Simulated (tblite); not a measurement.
# Run report: C2H14SSi4, geometry relaxation (part 1 of 4)

- system: C2H14SSi4, SMILES [SiH3][SiH2]CC[SiH2]S[SiH3]
- method: GFN2-xTB geometry optimisation, gas phase (tblite 0.8.0)

It belongs to a series of runs on one base structure; here: SiH2 inserted into a Si-C bond.

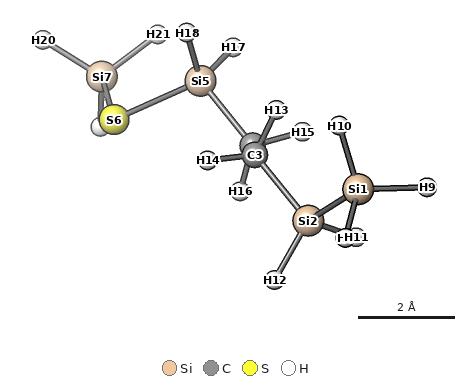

*The starting structure (ball-and-stick view, seen at an oblique angle; atoms are numbered from 1 in the order of the input).*

Bond lengths as drawn: C–C 1.49 Å, C–H 1.10 to 1.14 Å, C–Si 1.84 to 1.86 Å, H–Si 1.45 to 1.49 Å, Si–Si 2.22 Å and S–Si 2.15 to 2.17 Å.

**Key numbers**

```tsv
quantity	value
outcome	converged
total energy	−588.3019 eV
hardware	1 CPU thread, shared host
wall time	3.5 s
peak memory	0.18 GiB
```

**Input**
```
{"job": {"kind": "relax", "xc": "GFN2-xTB", "basis": "xTB"}, "charge": 0, "multiplicity": 1}
Si    -4.354200     0.360200     0.043000
Si    -2.569100    -0.942900     0.222800
C     -1.083800     0.041900    -0.315700
C      0.131700    -0.196600     0.505800
Si     1.625400     0.760600     0.012000
S      3.041500    -0.525500    -1.005000
Si     4.954700    -0.257700    -0.055300
H     -5.315900    -0.357500    -0.815400
H     -4.904000     0.525400     1.408700
H     -4.057500     1.696600    -0.488800
H     -2.455500    -1.411100     1.619000
H     -2.795700    -2.144700    -0.581000
H     -1.371100     1.128400    -0.158400
H     -0.923100    -0.085700    -1.400300
H     -0.107300     0.142400     1.564300
H      0.354600    -1.286500     0.540300
H      2.322500     1.213200     1.247200
H      1.343100     1.959500    -0.759500
H      5.443200    -1.559000     0.482600
H      5.977600     0.255100    -0.967200
H      4.733800     0.700800     1.055000
```

The first line tells a small driver script what to run in tblite; the rest is the geometry in Å.

Command:
```bash
OMP_NUM_THREADS=1 python <driver script> task.json out
```

**Log**
```
step      E/eV     max force
  0    -587.69641    1.948
  1    -587.86793    0.654
  2    -587.91156    0.427
  3    -587.94823    0.441
  4    -587.99092    0.425
  5    -588.02153    0.355
  6    -588.04758    0.367
  7    -588.07193    0.383
  8    -588.09617    0.320
  9    -588.11387    0.290
 10    -588.12443    0.208
 11    -588.12981    0.181
 12    -588.13305    0.150
 13    -588.13549    0.105
 14    -588.13721    0.090
 15    -588.13884    0.116
 16    -588.14081    0.128
 17    -588.14278    0.130
 18    -588.14416    0.087
 19    -588.14501    0.081
 20    -588.14569    0.103
 21    -588.14648    0.105
 22    -588.14738    0.082
 23    -588.14825    0.063
 24    -588.14893    0.054
 25    -588.14944    0.043
 26    -588.14983    0.041
 27    -588.15019    0.042
 28    -588.15058    0.045
 29    -588.15099    0.056
 30    -588.15137    0.050
 31    -588.15172    0.048
 32    -588.15206    0.047
 33    -588.15240    0.040
 34    -588.15270    0.045
 35    -588.15293    0.035
 36    -588.15311    0.037
 37    -588.15328    0.033
 38    -588.15345    0.031
 39    -588.15357    0.029
 40    -588.15367    0.028
 41    -588.15379    0.030
 42    -588.15392    0.040
 43    -588.15407    0.033
 44    -588.15421    0.028
 45    -588.15437    0.044
 46    -588.15463    0.056
 47    -588.15504    0.088
 48    -588.15561    0.095
 49    -588.15621    0.069
 50    -588.15679    0.075
 51    -588.15745    0.069
 52    -588.15837    0.095
 53    -588.15950    0.101
 54    -588.16063    0.086
 55    -588.16171    0.097
 56    -588.16296    0.098
 57    -588.16465    0.144
 58    -588.16670    0.133
 59    -588.16874    0.099
 60    -588.17045    0.090
 61    -588.17192    0.111
 62    -588.17209    0.138
 63    -588.17445    0.115
 64    -588.17552    0.091
 65    -588.17725    0.104
 66    -588.17812    0.134
 67    -588.17963    0.134
 68    -588.18118    0.090
 69    -588.18334    0.121
 70    -588.18580    0.139
 71    -588.18934    0.154
 72    -588.19242    0.110
 73    -588.19431    0.135
 74    -588.19465    0.115
 75    -588.19658    0.118
 76    -588.19789    0.095
 77    -588.20159    0.079
 78    -588.20326    0.059
 79    -588.20474    0.094
 80    -588.20548    0.093
 81    -588.20787    0.087
 82    -588.20931    0.096
 83    -588.21110    0.082
 84    -588.21217    0.067
 85    -588.21297    0.062
 86    -588.21407    0.085
 87    -588.21521    0.112
 88    -588.21674    0.087
 89    -588.21852    0.090
 90    -588.22007    0.089
 91    -588.22138    0.080
 92    -588.22338    0.076
 93    -588.22534    0.075
 94    -588.22715    0.080
 95    -588.22799    0.133
 96    -588.22969    0.126
 97    -588.23120    0.081
 98    -588.23359    0.051
 99    -588.23585    0.111
100    -588.23900    0.127
101    -588.24207    0.115
102    -588.24550    0.075
103    -588.24727    0.093
104    -588.24832    0.149
105    -588.24782    0.166
106    -588.25125    0.081
107    -588.25279    0.072
108    -588.25643    0.097
109    -588.25786    0.116
110    -588.25993    0.080
111    -588.26172    0.101
112    -588.26346    0.082
113    -588.26569    0.121
114    -588.26792    0.078
115    -588.26942    0.079
116    -588.27080    0.075
117    -588.27222    0.103
118    -588.27426    0.126
119    -588.27635    0.095
120    -588.27793    0.091
121    -588.27873    0.085
122    -588.27931    0.050
123    -588.27972    0.045
124    -588.28012    0.034
125    -588.28050    0.048
126    -588.28092    0.050
127    -588.28134    0.041
128    -588.28186    0.051
129    -588.28242    0.054
130    -588.28298    0.047
131    -588.28347    0.048
132    -588.28396    0.038
133    -588.28459    0.049
134    -588.28552    0.066
135    -588.28673    0.083
136    -588.28793    0.068
137    -588.28877    0.049
138    -588.28932    0.044
139    -588.28992    0.044
140    -588.29082    0.067
141    -588.29214    0.085
142    -588.29383    0.087
143    -588.29559    0.092
144    -588.29708    0.080
145    -588.29796    0.063
146    -588.29859    0.058
147    -588.29903    0.052
148    -588.29965    0.047
149    -588.30022    0.037
150    -588.30079    0.040
151    -588.30114    0.033
152    -588.30143    0.029
153    -588.30159    0.023
154    -588.30172    0.022
155    -588.30182    0.022
156    -588.30188    0.017
157    -588.30192    0.009
```

**Trajectory as extended XYZ (Å, eV, eV/Å), 39 of the 158 frames kept, from step=0 to step=157**
```
21
Properties=species:S:1:pos:R:3:forces:R:3 step=0 energy=-587.69641
Si   -4.3542    0.3602    0.0430   -1.2270   0.5930   0.1270
Si   -2.5691   -0.9429    0.2228    0.0050  -1.2900   0.4630
C    -1.0838    0.0419   -0.3157   -0.5980   1.5960  -0.6990
C     0.1317   -0.1966    0.5058   -0.1100  -0.9760   1.6820
Si    1.6254    0.7606    0.0120    1.5200   0.7060   0.2890
S     3.0415   -0.5255   -1.0050    0.0850   0.0680  -0.0430
Si    4.9547   -0.2577   -0.0553    0.3060  -0.0690   0.6620
H    -5.3159   -0.3575   -0.8154   -0.0570   0.3630   0.1590
H    -4.9040    0.5254    1.4087   -0.1350   0.1070  -0.3680
H    -4.0575    1.6966   -0.4888   -0.1930  -0.0510  -0.0110
H    -2.4555   -1.4111    1.6190    0.2230  -0.0210  -0.1350
H    -2.7957   -2.1447   -0.5810    0.2780  -0.1910  -0.0340
H    -1.3711    1.1284   -0.1584    0.3570  -0.8460  -0.4290
H    -0.9231   -0.0857   -1.4003    0.1680   0.0640   0.4190
H    -0.1073    0.1424    1.5643    0.1910  -0.6540  -0.9710
H     0.3546   -1.2865    0.5403   -0.1210   0.5770   0.1250
H     2.3225    1.2132    1.2472   -0.1310  -0.0940  -0.3160
H     1.3431    1.9595   -0.7595   -0.0090   0.0010  -0.2420
H     5.4432   -1.5590    0.4826   -0.3550   0.4230  -0.2500
H     5.9776    0.2551   -0.9672   -0.2750  -0.0140  -0.0750
H     4.7338    0.7008    1.0550    0.0760  -0.2920  -0.3500
21
Properties=species:S:1:pos:R:3:forces:R:3 step=4 energy=-587.99092
Si   -4.4137    0.3820    0.0528    0.3100  -0.1620  -0.0360
Si   -2.5905   -0.9923    0.2371   -0.0460   0.2390  -0.1460
C    -1.0991    0.0707   -0.3150    0.0800  -0.2040   0.0670
C     0.1426   -0.2034    0.5301    0.0440   0.0480  -0.1370
Si    1.6925    0.7851    0.0312   -0.3380  -0.1050  -0.1320
S     3.0707   -0.5157   -1.0040    0.1270   0.0780   0.0210
Si    4.9737   -0.2583   -0.0244   -0.1300   0.1000  -0.2850
H    -5.3463   -0.3187   -0.8094   -0.3690   0.1370  -0.0910
H    -4.9406    0.5467    1.3921   -0.3530   0.1760   0.1580
H    -4.0837    1.6984   -0.4927   -0.1540   0.0350  -0.0220
H    -2.4223   -1.4261    1.6271    0.1610  -0.1090   0.0090
H    -2.7599   -2.1859   -0.5937    0.2140  -0.1200   0.0260
H    -1.3529    1.1230   -0.1969   -0.0260   0.1210  -0.0500
H    -0.8968   -0.0775   -1.3762    0.0770  -0.0760   0.0170
H    -0.1069    0.0877    1.5458    0.0080  -0.0360   0.2540
H     0.3456   -1.2734    0.5560    0.0600  -0.0400  -0.0820
H     2.3363    1.2208    1.2501    0.2400   0.1560   0.2440
H     1.3475    1.9527   -0.7856    0.1200  -0.1570  -0.0480
H     5.4103   -1.5389    0.4664   -0.0020  -0.3400   0.1110
H     5.9437    0.2541   -0.9756   -0.0360   0.0610  -0.1380
H     4.7408    0.6861    1.0390    0.0150   0.1990   0.2610
21
Properties=species:S:1:pos:R:3:forces:R:3 step=8 energy=-588.09617
Si   -4.4324    0.3709    0.0620   -0.3150   0.0310   0.0440
Si   -2.5995   -1.0005    0.2262    0.2070  -0.0590   0.0360
C    -1.0929    0.0660   -0.3044    0.0400   0.1060  -0.0800
C     0.1493   -0.2031    0.5407   -0.0720  -0.0960   0.2130
Si    1.6974    0.7874    0.0509    0.0990   0.0140   0.2240
S     3.1003   -0.4889   -1.0061   -0.2700   0.0800  -0.0080
Si    4.9788   -0.2476   -0.0233    0.1240  -0.0420   0.2010
H    -5.4435   -0.2465   -0.8133    0.0150   0.1400   0.1310
H    -5.0407    0.6007    1.3893    0.0090  -0.0020  -0.2430
H    -4.1400    1.7026   -0.4988   -0.0430  -0.1220   0.0560
H    -2.3619   -1.4580    1.6199   -0.0050   0.0400  -0.2340
H    -2.6807   -2.2353   -0.5913    0.1020   0.2000   0.1370
H    -1.3419    1.1327   -0.2358   -0.0010  -0.1280   0.0990
H    -0.8586   -0.0938   -1.3565    0.0010  -0.1520  -0.0630
H    -0.0998    0.0358    1.5772    0.0370   0.0740   0.0360
H     0.3551   -1.2741    0.5451    0.0850  -0.0440  -0.1480
H     2.3847    1.2527    1.2761   -0.1260  -0.0420  -0.2700
H     1.3774    1.9157   -0.8223    0.0580  -0.0660   0.0000
H     5.3738   -1.5711    0.4671   -0.0550   0.1760  -0.0600
H     5.9098    0.2680   -1.0161   -0.0070  -0.0030   0.0110
H     4.7562    0.7035    1.0675    0.1180  -0.1050  -0.0850
21
Properties=species:S:1:pos:R:3:forces:R:3 step=12 energy=-588.13305
Si   -4.4593    0.3633    0.0669    0.0680  -0.0340  -0.0390
Si   -2.5879   -0.9924    0.2210   -0.0890   0.1110  -0.0150
C    -1.0808    0.0655   -0.3063    0.0240  -0.0450   0.0340
C     0.1489   -0.2111    0.5603    0.0400   0.0070  -0.0470
Si    1.6955    0.7855    0.0731   -0.0580  -0.0120  -0.0740
S     3.0853   -0.4687   -1.0014    0.0430  -0.0250   0.0550
Si    4.9836   -0.2453   -0.0159   -0.1050   0.0190  -0.1050
H    -5.4858   -0.2059   -0.8018   -0.0840  -0.0410  -0.0100
H    -5.0820    0.6210    1.3654   -0.0410  -0.0170   0.0330
H    -4.1656    1.6888   -0.4935    0.0280  -0.0110   0.0080
H    -2.3392   -1.4657    1.5925   -0.0050   0.0240   0.0270
H    -2.6367   -2.2287   -0.5752    0.0300   0.0530  -0.0290
H    -1.3379    1.1255   -0.2361    0.0540   0.0000   0.0100
H    -0.8433   -0.1199   -1.3557    0.0320  -0.0180   0.0390
H    -0.0952    0.0257    1.5986   -0.0250  -0.0550  -0.0240
H     0.3698   -1.2797    0.5227    0.0130   0.0050   0.0220
H     2.3921    1.2647    1.2618    0.0070   0.0580   0.0500
H     1.3966    1.8905   -0.8324   -0.0190   0.0070   0.0130
H     5.3568   -1.5683    0.4632    0.0090   0.0180  -0.0050
H     5.8965    0.2717   -1.0268   -0.0070  -0.0250   0.0480
H     4.7795    0.7005    1.0737    0.0840  -0.0190   0.0100
21
Properties=species:S:1:pos:R:3:forces:R:3 step=17 energy=-588.14278
Si   -4.4722    0.3571    0.0601   -0.1110   0.0420   0.0130
Si   -2.5952   -0.9727    0.2212    0.0250  -0.0430   0.0190
C    -1.0733    0.0600   -0.3015    0.0170   0.0250  -0.0120
C     0.1543   -0.2191    0.5613    0.0210  -0.0130   0.0340
Si    1.6898    0.7890    0.0738    0.0400   0.0310   0.0310
S     3.0761   -0.4768   -0.9940   -0.0700  -0.0120  -0.0100
Si    4.9678   -0.2428   -0.0272    0.1100  -0.0100   0.0680
H    -5.5190   -0.2065   -0.7972    0.0240  -0.0050   0.0210
H    -5.1020    0.6171    1.3607    0.0130  -0.0320  -0.0330
H    -4.1621    1.6828   -0.4913   -0.0030  -0.0120  -0.0110
H    -2.3388   -1.4543    1.5888   -0.0300   0.0360   0.0360
H    -2.6162   -2.2032   -0.5804   -0.0130  -0.0050  -0.0510
H    -1.3158    1.1226   -0.2335    0.0300   0.0390  -0.0230
H    -0.8297   -0.1348   -1.3460   -0.0080   0.0030  -0.0340
H    -0.0986    0.0064    1.5982    0.0130  -0.0140   0.0520
H     0.3815   -1.2848    0.5215    0.0150  -0.0450  -0.0080
H     2.3878    1.2843    1.2616   -0.0340   0.0140  -0.0300
H     1.3928    1.8906   -0.8354   -0.0280   0.0070  -0.0010
H     5.3536   -1.5598    0.4582   -0.0090  -0.0130  -0.0180
H     5.8961    0.2678   -1.0229   -0.0040   0.0040  -0.0340
H     4.8140    0.6941    1.0782    0.0030   0.0040  -0.0090
21
Properties=species:S:1:pos:R:3:forces:R:3 step=21 energy=-588.14648
Si   -4.4868    0.3584    0.0579    0.0770  -0.0380  -0.0030
Si   -2.5965   -0.9685    0.2225    0.0020   0.0300  -0.0210
C    -1.0671    0.0612   -0.3002    0.0010  -0.0060   0.0120
C     0.1596   -0.2250    0.5666   -0.0110  -0.0010  -0.0020
Si    1.6902    0.7938    0.0763   -0.0300  -0.0210   0.0010
S     3.0684   -0.4820   -0.9884    0.0770   0.0280   0.0660
Si    4.9740   -0.2433   -0.0258   -0.0270  -0.0080  -0.0250
H    -5.5316   -0.2102   -0.7942   -0.0020  -0.0080  -0.0100
H    -5.1108    0.6101    1.3586   -0.0190  -0.0040   0.0220
H    -4.1618    1.6799   -0.4935   -0.0320  -0.0020  -0.0120
H    -2.3455   -1.4422    1.5957   -0.0320   0.0260  -0.0110
H    -2.6111   -2.1934   -0.5927   -0.0160   0.0220   0.0050
H    -1.2995    1.1277   -0.2378    0.0160  -0.0160  -0.0070
H    -0.8256   -0.1391   -1.3458   -0.0020   0.0080   0.0210
H    -0.0964   -0.0061    1.6056    0.0280  -0.0150  -0.0020
H     0.3885   -1.2922    0.5205   -0.0010   0.0270  -0.0110
H     2.3822    1.2977    1.2604    0.0030   0.0270   0.0060
H     1.3848    1.8923   -0.8364   -0.0170  -0.0170   0.0140
H     5.3520   -1.5632    0.4538    0.0070  -0.0300  -0.0080
H     5.8957    0.2670   -1.0291   -0.0150  -0.0050  -0.0200
H     4.8285    0.6943    1.0802   -0.0070   0.0030  -0.0120
21
Properties=species:S:1:pos:R:3:forces:R:3 step=25 energy=-588.14944
Si   -4.4891    0.3530    0.0565   -0.0310   0.0130   0.0030
Si   -2.5956   -0.9585    0.2194    0.0050  -0.0060   0.0040
C    -1.0601    0.0618   -0.2969   -0.0130   0.0060   0.0050
C     0.1631   -0.2306    0.5720    0.0000   0.0030  -0.0180
Si    1.6859    0.7951    0.0812    0.0280   0.0190   0.0260
S     3.0736   -0.4801   -0.9684   -0.0280  -0.0110  -0.0300
Si    4.9813   -0.2465   -0.0260    0.0370  -0.0040   0.0220
H    -5.5396   -0.2153   -0.7919    0.0280  -0.0050  -0.0010
H    -5.1208    0.6006    1.3574    0.0150  -0.0040  -0.0180
H    -4.1708    1.6746   -0.4983   -0.0370   0.0030  -0.0040
H    -2.3618   -1.4231    1.5989   -0.0130   0.0020  -0.0250
H    -2.6113   -2.1781   -0.6034   -0.0080   0.0070   0.0250
H    -1.2811    1.1304   -0.2422   -0.0180   0.0040   0.0230
H    -0.8220   -0.1422   -1.3425    0.0310  -0.0080   0.0230
H    -0.0874   -0.0207    1.6144   -0.0050  -0.0130  -0.0230
H     0.3954   -1.2955    0.5152   -0.0050  -0.0080  -0.0040
H     2.3754    1.3172    1.2584    0.0090   0.0210   0.0210
H     1.3719    1.8887   -0.8332   -0.0150  -0.0130  -0.0100
H     5.3524   -1.5723    0.4465    0.0180   0.0050  -0.0090
H     5.8909    0.2643   -1.0402   -0.0030  -0.0120  -0.0100
H     4.8406    0.6942    1.0775    0.0050   0.0000   0.0010
```

Hardware: one thread of Arm Neoverse N1. The machine was shared with other jobs.
